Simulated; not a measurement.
# 65P₂O₅–35BaO (mol %) glass: distribution of bond angles

A 65P₂O₅–35BaO (mol %) glass at 3.01 g/cm³. The cell comes from a melt at 4000 K, run with the pair potential of Pedone and co-workers (2006) and cooled to 300 K at 10 K/ps. After that the atoms were relaxed with PBE in the fixed cell.

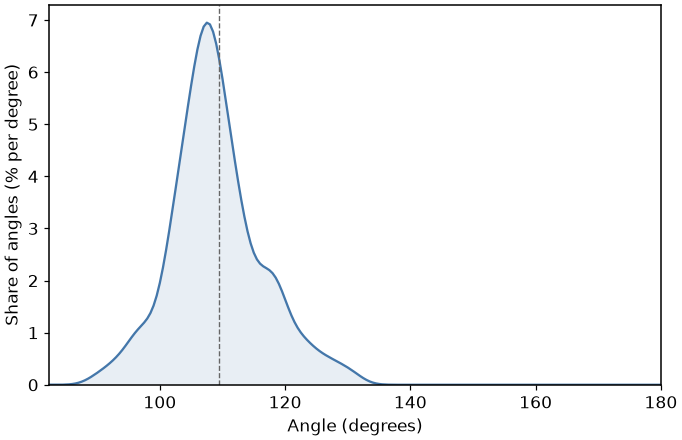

The O–P–O angles average 109.0° with a standard deviation of 7.2°; every P atom has four neighbours, and a regular tetrahedron has 109.5° (dashed). The curve is smoothed by 2°.

Unless a measurement is named, the values are calculated.

Measured cost: 7.9 min on 4 threads of Arm Neoverse V1, shared host (relaxation of atoms, PBE, Ba6P22O61, 89 atoms, k-mesh 1×1×1, cutoff 420 eV).
